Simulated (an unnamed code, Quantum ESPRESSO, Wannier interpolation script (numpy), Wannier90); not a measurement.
# Berry curvature and Hall response of 2H CrTe2 monolayer, part 2 of 2

How large a transverse current does the Berry curvature of 2H CrTe2 monolayer drive, and how does it follow the filling?

unnamed code; PBE, plane waves, spinors with spin–orbit coupling; Wannier interpolation.

So far. Step 5 (Topological invariants): The lowest 46 bands and the next ones touch, or come too close for this mesh to tell, so no index of the whole zone is read. Step 6 (The Wannier set): The run wrote the overlaps, projections and energies for the next step.

**7. Sums over the zone**

Level of this step: Wannier interpolation of PBE plane-wave DFT on spinors with spin-orbit coupling, norm-conserving fully relativistic potentials; rigid bands, intrinsic parts; majority spin along the axis (Wannier interpolation script (numpy)).

The Berry curvature peaks sharply where spin–orbit coupling splits states near the Fermi energy, so the sum is repeated on finer meshes, and a temperature smooths the occupation step.

A script picks the subspace from the projections, lowers the spread by a short descent, and takes spin and orbital operators from the orthonormalised projections. Pairs of states closer than 0.02 eV are damped in the spin and orbital sums (the key broadening serves the optics alone). Meshes are rounded to multiples of the Wannier mesh, and the results are averaged over the point group, which imposes its zeros and equalities. The tops of the windows are set anew from the energies on the Wannier mesh. The cell holds 16.6 Å along the normal, vacuum included. Logs give S/cm of that cell; tables and results give the sheet's conductance, and components with a current or field along the normal have no meaning. The axis is that of the majority spin, which the programs print as a positive magnetization.

The input, berry.in:

```
seed = w
model = projections
fermi_energy = 1.35910
temperature = 100
threads = 4
electrons = 18
moments = -0.000 0.000 2.277  -0.000 0.000 -0.140  0.000 -0.000 -0.140
meshes = 52 52 1  112 112 1  164 164 1
reduce_mesh = true
outer_window = -11.27 11.51
frozen_window = -11.27 4.36
subspace_iterations = 15
spread_steps = 150
start = atomic
broadening = 0.05
plane = -0.5 -0.5 -0.0  1 0 0  0 1 0
plane_points = 61
node_window = 0.2
node_mesh = 14
tight_binding_limit = true
bands_file = bands.tsv
path = 0 0 0  0.5 -0 0  0.33333333 0.33333333 0  0 0 0
check_window = 1.5
```

Launch:

```
$ python berry.py berry.in
```

What it wrote:

```text
Wannier interpolation of Berry-phase quantities

 bands 77, functions 28, k-points 16 (4 4 1), neighbours 8
 states in the outer window: 44 to 48; frozen: 25 to 26
 subspace: Omega_I = 37.5916 A^2 after 15 iterations; least singular value of the projections 1.60e-01; spread descent 142 steps; share on the trial orbitals 0.9705
 total spread 50.8221 A^2
   n      centre (A)                     spread (A^2)
   1    0.0000    0.0021    8.2950     4.6674
   2    0.0000   -0.1234    8.2950     4.3710
   3    0.0000    0.0035    8.2950     0.9526
   4    0.0000   -0.0945    8.2950     3.3093
   5    0.0000   -0.0064    8.2950     0.8326
   6    0.0000   -0.0057    8.2950     1.0515
[...]
sums are averaged over 12 operations of the point group (6 with time reversal)
 Fermi level of the model for 18 electrons at 100 K: 1.3487 eV (-10 meV from the typed one)

 bands on the path within 1.5 eV of the Fermi level: miss against the run's own, r.m.s. 29.6 meV, largest 148 meV (751 levels)
 model ready after 2 s

 anomalous Hall conductivity at the Fermi level (S/cm)
   mesh            T = 0: yz          zx          xy    |  T: yz          zx          xy       seconds   points summed
   52   52    1          0.0         0.0       -29.0  |         0.0         0.0       -27.1       0.9      2704
  112  112    1          0.0         0.0       -26.8  |         0.0         0.0       -26.3       0.8      2320
  164  164    1          0.0         0.0       -26.9  |         0.0         0.0       -26.5       1.6      4816
 mesh 52 52 1: spin Hall z:xy x:yz y:zx      -3.1      -0.6      -2.0; orbital     118.1      33.8      45.8; Nernst   0.000   0.000   0.016
 mesh 112 112 1: spin Hall z:xy x:yz y:zx      -5.9      -0.6      -1.9; orbital     121.7      34.6      42.5; Nernst   0.000   0.000   0.037
 mesh 164 164 1: spin Hall z:xy x:yz y:zx      -5.7      -0.6      -1.9; orbital     121.6      34.6      42.4; Nernst   0.000   0.000   0.034
 without the off-diagonal position elements, mesh 112 112 1, at T:         0.0         0.0       -24.5
 largest part removed by the averaging on the shifted mesh 52 52 1 (noise of model and mesh): ahc 0, shc 1, ohc 5

 at the Fermi level, T = 100 K: states below 18.000, density of states 3.175 /eV a cell
 anomalous Nernst conductivity yz zx xy (A/(m K)):     0.000     0.000     0.034
 plasma energies xx yy zz (eV):    1.695    1.695    0.000
 spin moment of the model (muB):    0.000    0.000    2.051
 orbital moment about the atoms (muB):   0.0000   0.0000   0.0215
 spin Hall conductivity ((hbar/e) S/cm); rows current, columns field
   x         0.0        0.0        0.0
             0.0        0.0       -0.6
             0.0        1.9        0.0
   y         0.0        0.0        0.6
             0.0        0.0        0.0
            -1.9        0.0        0.0
   z         0.0       -5.7        0.0
             5.7        0.0        0.0
             0.0        0.0        0.0
 orbital (atom-centred) Hall conductivity ((hbar/e) S/cm); rows current, columns field
   x         0.0        0.0        0.0
             0.0        0.0       34.6
             0.0      -42.4        0.0
   y         0.0        0.0      -34.6
             0.0        0.0        0.0
            42.4        0.0        0.0
   z         0.0      121.6        0.0
          -121.6        0.0        0.0
             0.0        0.0        0.0
[...]
curvature map on 61 x 61 points: largest |Omega| x y z (A^2)        0.0        0.0       87.6

 touching points of neighbouring bands within 0.2 eV: 0 found (0 s; the search isn't exhaustive)
    k (fractional)              lower band  E-EF (eV)  Chern number

 done after 7 s
```

Run time: 7.8 s. Hardware: 4 threads of Intel Xeon Platinum 8375C at 2.90GHz (Ice Lake), shared host; peak memory 0.14 GiB.

The model follows the run's bands within 1.5 eV of the Fermi energy to 30 meV r.m.s. and 148 meV at worst, inside the 50 and 400 meV that were set as limits.

Wannier model against the run's bands. Electronic bands along the path, in eV, zero at the Fermi level of the self-consistent run; # counts the bands kept:

| point | #11 | #12 | #13 | #14 | #15 | #16 | #17 | #18 |
| --- | --- | --- | --- | --- | --- | --- | --- | --- |
| Γ | -0.51 | -0.25 | 0.05 | 1.41 | 1.94 | 2.11 | 2.44 | 2.53 |
| M | -1.24 | -0.78 | -0.75 | -0.47 | -0.15 | 0.57 | 2.00 | 2.11 |
| K | -1.42 | -0.98 | -0.94 | -0.73 | 0.15 | 0.84 | 1.32 | 2.04 |
| Γ | -0.51 | -0.25 | 0.05 | 1.41 | 1.94 | 2.11 | 2.44 | 2.53 |

The same for DFT:

| point | #11 | #12 | #13 | #14 | #15 | #16 | #17 | #18 |
| --- | --- | --- | --- | --- | --- | --- | --- | --- |
| Γ | -0.51 | -0.25 | 0.05 | 1.41 | 1.94 | 2.11 | 2.44 | 2.53 |
| M | -1.24 | -0.78 | -0.75 | -0.47 | -0.15 | 0.57 | 2.00 | 2.11 |
| K | -1.41 | -1.03 | -0.96 | -0.72 | 0.17 | 0.89 | 1.24 | 2.09 |
| Γ | -0.51 | -0.25 | 0.05 | 1.41 | 1.94 | 2.11 | 2.44 | 2.53 |

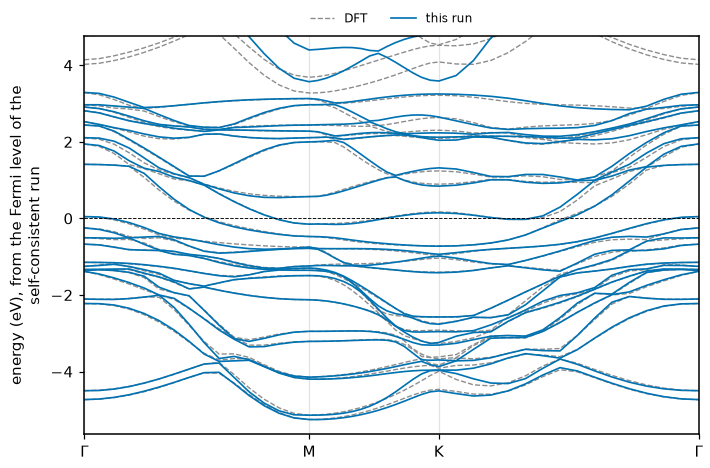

Electronic bands along the path; dashed: DFT.

On the meshes from coarse to fine the Hall conductance at 100 K reads -0.116, -0.112 and -0.113 e²/h. The value is small, and the last step changes it by about 9.4e-4.

On the meshes from coarse to fine the spin Hall component z:xy at 100 K reads -0.013, -0.025 and -0.024 (hbar/e) e²/h. The value is small, and the last step changes it by about 8.6e-4.

T = 100 K, mesh [164, 164, 1]. Table of anomalous Hall conductivity, xy by shift of the Fermi energy, zero at the neutral filling:

| shift of the Fermi energy (eV) | anomalous Hall conductivity, xy (e²/h) |
| --- | --- |
| -1.50 | 1.24 |
| -1.25 | -0.128 |
| -1.00 | 0.04 |
| -0.75 | 0.827 |
| -0.50 | 0.47 |
| -0.25 | 0.079 |
| 0.00 | -0.113 |
| 0.25 | -0.081 |
| 0.50 | -0.115 |
| 0.75 | -0.207 |
| 1.00 | 0.463 |
| 1.25 | -0.791 |
| 1.50 | -0.74 |

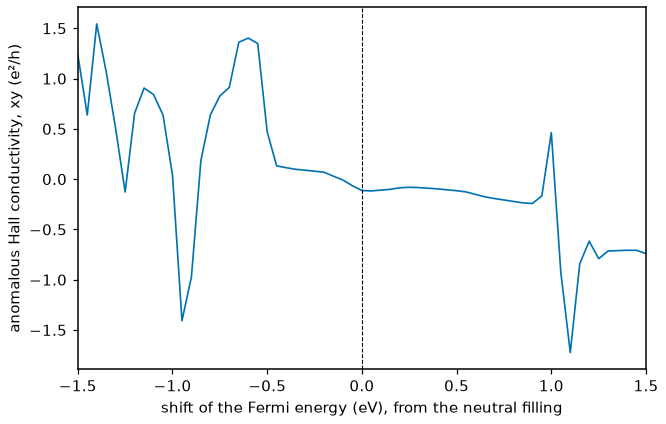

Anomalous Hall conductivity, xy, plotted against shift of the Fermi energy.

T = 100 K, mesh [164, 164, 1]. The spin Hall conductivity, z:xy by shift of the Fermi energy, zero at the neutral filling:

| shift of the Fermi energy (eV) | spin Hall conductivity, z:xy ((hbar/e) e²/h) |
| --- | --- |
| -1.4 | 0.690 |
| -1.2 | 0.482 |
| -1.0 | 0.039 |
| -0.8 | 0.286 |
| -0.6 | 0.689 |
| -0.4 | 0.028 |
| -0.2 | -0.112 |
| 0.0 | -0.0240 |
| 0.2 | -0.005 |
| 0.4 | 0.002 |
| 0.6 | 0.0140 |
| 0.8 | 0.027 |
| 1.0 | 0.019 |
| 1.2 | 0.237 |
| 1.4 | 0.237 |

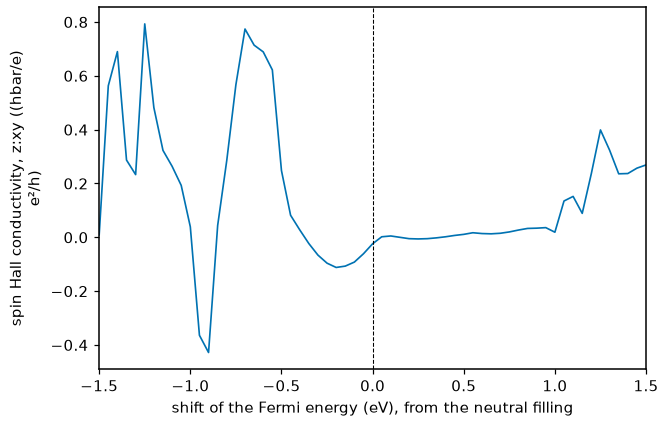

Spin Hall conductivity, z:xy against shift of the Fermi energy.

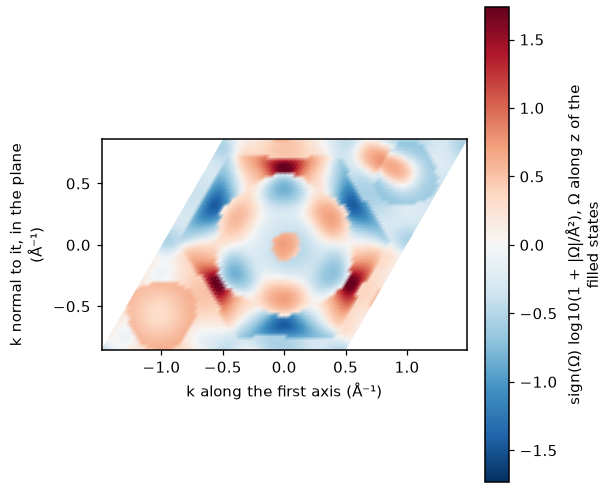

Sign(Ω) log10(1 + |Ω|/Å²), Ω along z of the filled states over k along [1.0, 0.0, 0.0] and k along [0.0, 1.0, 0.0].

**8. Another try**

One choice of the model is changed to see whether the results hang on it: no averaging over the point group.

The input, berry.in:

```
seed = w
model = projections
fermi_energy = 1.35910
temperature = 100
threads = 4
electrons = 18
moments = -0.000 0.000 2.277  -0.000 0.000 -0.140  0.000 -0.000 -0.140
meshes = 52 52 1
outer_window = -11.27 11.51
frozen_window = -11.27 4.36
subspace_iterations = 15
spread_steps = 150
start = atomic
broadening = 0.05
symmetrise = false
reduce_mesh = false
bands_file = bands.tsv
path = 0 0 0  0.5 -0 0  0.33333333 0.33333333 0  0 0 0
check_window = 1.5
```

Launch:

```
$ python berry.py berry.in
```

What it wrote:

```text
Wannier interpolation of Berry-phase quantities

 bands 77, functions 28, k-points 16 (4 4 1), neighbours 8
 states in the outer window: 44 to 48; frozen: 25 to 26
 subspace: Omega_I = 37.5916 A^2 after 15 iterations; least singular value of the projections 1.60e-01; spread descent 142 steps; share on the trial orbitals 0.9705
 total spread 50.8221 A^2
   n      centre (A)                     spread (A^2)
   1    0.0000    0.0021    8.2950     4.6674
   2    0.0000   -0.1234    8.2950     4.3710
   3    0.0000    0.0035    8.2950     0.9526
   4    0.0000   -0.0945    8.2950     3.3093
   5    0.0000   -0.0064    8.2950     0.8326
   6    0.0000   -0.0057    8.2950     1.0515
[...]
sums are averaged over 1 operations of the point group (0 with time reversal)
 Fermi level of the model for 18 electrons at 100 K: 1.3471 eV (-12 meV from the typed one)

 bands on the path within 1.5 eV of the Fermi level: miss against the run's own, r.m.s. 29.6 meV, largest 148 meV (753 levels)
 model ready after 2 s

 anomalous Hall conductivity at the Fermi level (S/cm)
   mesh            T = 0: yz          zx          xy    |  T: yz          zx          xy       seconds   points summed
   52   52    1          0.0         0.0       -29.5  |         0.0         0.0       -27.4       0.9      2704
 mesh 52 52 1: spin Hall z:xy x:yz y:zx      -2.6      -0.4      -2.0; orbital     122.1      39.1      46.0; Nernst   0.000   0.000   0.018
 largest part removed by the averaging on the shifted mesh 52 52 1 (noise of model and mesh): ahc 0, shc 0, ohc 0

 at the Fermi level, T = 100 K: states below 18.000, density of states 3.136 /eV a cell
 anomalous Nernst conductivity yz zx xy (A/(m K)):     0.000     0.000     0.018
 plasma energies xx yy zz (eV):    1.687    1.677    0.000
 spin moment of the model (muB):    0.000    0.000    2.048
 orbital moment about the atoms (muB):   0.0000   0.0000   0.0097
 spin Hall conductivity ((hbar/e) S/cm); rows current, columns field
   x         0.0        0.0        0.0
             0.0        0.0       -0.4
             0.1        2.1        0.0
   y         0.0        0.0        0.8
             0.0        0.0        0.0
            -2.0        0.0        0.0
   z         0.0       -2.6        0.0
             3.7        0.0        0.0
             0.0        0.0        0.0
 orbital (atom-centred) Hall conductivity ((hbar/e) S/cm); rows current, columns field
   x         0.0        0.0        0.0
             0.0        0.0       39.1
            -0.4      -45.8        0.0
   y         0.0        0.0      -29.7
             0.0        0.0        0.0
            46.0        0.2        0.0
   z        -0.3      122.1        0.0
          -114.8        0.1        0.0
             0.0        0.0        0.0
 Berry curvature dipole D_ab:   0.0000   0.0000  -0.0032   0.0000   0.0000  -0.0048   0.0000   0.0000   0.0000

[...]
done after 3 s
```

It took 3.6 s on 4 threads; peak memory 0.12 GiB; 7.8 s of CPU time.

This step gave:

| Item | Value |
| --- | --- |
| gauge-invariant spread | 37.59 Å² |
| miss along the path near the Fermi energy, r.m.s. | 0.02962 eV |
| miss along the path near the Fermi energy, largest | 0.1482 eV |
| total spread | 50.82 Å² |

On the same mesh the Hall value goes from -0.116 to -0.117 e²/h, a change of 1.1 %, so on this mesh it hardly hangs on this choice. The Nernst value goes from 0.026 to 0.031 nA/K.

**9. A changed input**

One choice of the model is changed to see whether the results hang on it: a long subspace iteration.

The input, berry.in:

```
seed = w
model = projections
fermi_energy = 1.35910
temperature = 100
threads = 4
electrons = 18
moments = -0.000 0.000 2.277  -0.000 0.000 -0.140  0.000 -0.000 -0.140
meshes = 52 52 1  112 112 1
reduce_mesh = true
outer_window = -11.27 11.51
frozen_window = -11.27 4.36
spread_steps = 150
start = atomic
broadening = 0.05
subspace_iterations = 120
bands_file = bands.tsv
path = 0 0 0  0.5 -0 0  0.33333333 0.33333333 0  0 0 0
check_window = 1.5
```

Launch:

```
$ python berry.py berry.in
```

What it wrote:

```text
Wannier interpolation of Berry-phase quantities

 bands 77, functions 28, k-points 16 (4 4 1), neighbours 8
 states in the outer window: 44 to 48; frozen: 25 to 26
 subspace: Omega_I = 36.3761 A^2 after 61 iterations; least singular value of the projections 1.06e-01; spread descent 150 steps; share on the trial orbitals 0.9504
 total spread 51.0907 A^2
   n      centre (A)                     spread (A^2)
   1    0.0016    0.0886    8.2950     3.1643
   2    1.3000   -0.3784    8.2950     3.8636
   3    0.0014    0.0620    8.2950     2.4468
   4   -0.0003   -0.0217    8.2950     1.4719
   5    0.0000   -0.0057    8.2950     0.8207
   6    0.0002   -0.0042    8.2950     1.0466
[...]
sums are averaged over 12 operations of the point group (6 with time reversal)
 Fermi level of the model for 18 electrons at 100 K: 1.3453 eV (-14 meV from the typed one)

 bands on the path within 1.5 eV of the Fermi level: miss against the run's own, r.m.s. 38.6 meV, largest 233 meV (754 levels)
 model ready after 3 s

 anomalous Hall conductivity at the Fermi level (S/cm)
   mesh            T = 0: yz          zx          xy    |  T: yz          zx          xy       seconds   points summed
   52   52    1          0.0         0.0         9.0  |         0.0         0.0        -2.4       0.9      2704
  112  112    1          0.0         0.0         1.4  |         0.0         0.0         6.7       0.8      2320
 mesh 52 52 1: spin Hall z:xy x:yz y:zx     -40.1       0.5      -2.5; orbital     186.1      39.1      56.1; Nernst   0.000   0.000   0.368
 mesh 112 112 1: spin Hall z:xy x:yz y:zx     -47.8       0.3       0.9; orbital     163.7      37.3      51.9; Nernst   0.000   0.000   0.220
 largest part removed by the averaging on the shifted mesh 52 52 1 (noise of model and mesh): ahc 0, shc 3, ohc 25

 at the Fermi level, T = 100 K: states below 18.005, density of states 3.397 /eV a cell
 anomalous Nernst conductivity yz zx xy (A/(m K)):     0.000     0.000     0.220
 plasma energies xx yy zz (eV):    1.532    1.532    0.000
 spin moment of the model (muB):    0.000    0.000    2.057
 orbital moment about the atoms (muB):   0.0000   0.0000   0.0302
 spin Hall conductivity ((hbar/e) S/cm); rows current, columns field
   x         0.0        0.0        0.0
             0.0        0.0        0.3
             0.0       -0.9        0.0
   y         0.0        0.0       -0.3
             0.0        0.0        0.0
             0.9        0.0        0.0
   z         0.0      -47.8        0.0
            47.8        0.0        0.0
             0.0        0.0        0.0
 orbital (atom-centred) Hall conductivity ((hbar/e) S/cm); rows current, columns field
   x         0.0        0.0        0.0
             0.0        0.0       37.3
             0.0      -51.9        0.0
   y         0.0        0.0      -37.3
             0.0        0.0        0.0
            51.9        0.0        0.0
   z         0.0      163.7        0.0
          -163.7        0.0        0.0
             0.0        0.0        0.0
[...]
done after 4 s
```

The job ended after 4.7 s (4 threads; peak memory 0.12 GiB).

Read from the output:

```yaml
gauge_invariant_spread: 36.38 Å²
miss_along_the_path_near_the_fermi_energy_r_m_s: 0.03859 eV
miss_along_the_path_near_the_fermi_energy_largest: 0.2329 eV
total_spread: 51.09 Å²
```

On the same mesh the Hall value goes from -0.112 to 0.0285 e²/h, a change of 125 %, so this choice matters. The Nernst value goes from 0.061 to 0.36 nA/K.

**10. Results**

```json
{
  "state": "ferromagnetic",
  "anomalous Hall conductivity at 100 K, σ_xy": "-0.113 e²/h",
  "anomalous Nernst conductivity at 100 K": "0.057 nA/K, in doubt",
  "spin Hall conductivity z:xy (spin:current,field) at 100 K": "-0.024 (hbar/e) e²/h",
  "Wannier functions": "28, miss along the path 30 meV r.m.s. near the Fermi energy"
}
```

At 100 K the intrinsic Hall conductivity of the sheet is -0.113 e²/h (in doubt, see below). The spin Hall conductivity z:xy is -0.024 (hbar/e) e²/h. Within ±1.0 eV this spin Hall component is largest in size, about 0.77, with the Fermi energy shifted by -0.70 eV, and it changes sign in that range; away from zero shift the mesh wasn't checked. In doubt: the Hall value (on a common mesh another Wannier model of this state gives 0.0285 against -0.112 for one component), the Nernst value (on a common mesh another Wannier model of this state gives 0.365 against 0.0608 for one component) and the spin Hall value (on a common mesh another Wannier model of this state gives -0.205 against -0.0253 for one component). A shift of the Fermi energy by ±0.1 eV moves the largest component between -0.117 and -0.009 e²/h, so doping, disorder or another functional can change it much. The curvature on the map reaches about 88 Å². In the results only the spin Hall component with the spin along the moments is given; where spin–orbit splittings are small, it also hangs on the damping of close pairs (0.02 eV here). Only the intrinsic part is computed; wherever there are carriers, scattering adds side-jump and skew parts of either sign. The typed magnetic state was kept; it was not shown to be the lowest, and a real sample may order otherwise.

[Logs and program files are shortened in this print: banners, set-up blocks, solver, clock and traceback lines can be left out without a mark of their own.]

[Logs are printed without paths, hosts, clocks, repeated set-up lines and the standing remarks that a program may print on its own settings, such as how far it seeks lower states.]

[Hosts, paths, dates, database ids (printed as entryN), source tags and the programs' standing remarks are cut or masked in the printed files.]

[Where a cell is said to come from a database of computed structures, the database is the Materials Project.]

[Lattice constants of own cells that a recipe calls measured were typed without a cited source.]

[This study's Quantum ESPRESSO runs used version 7.5.]
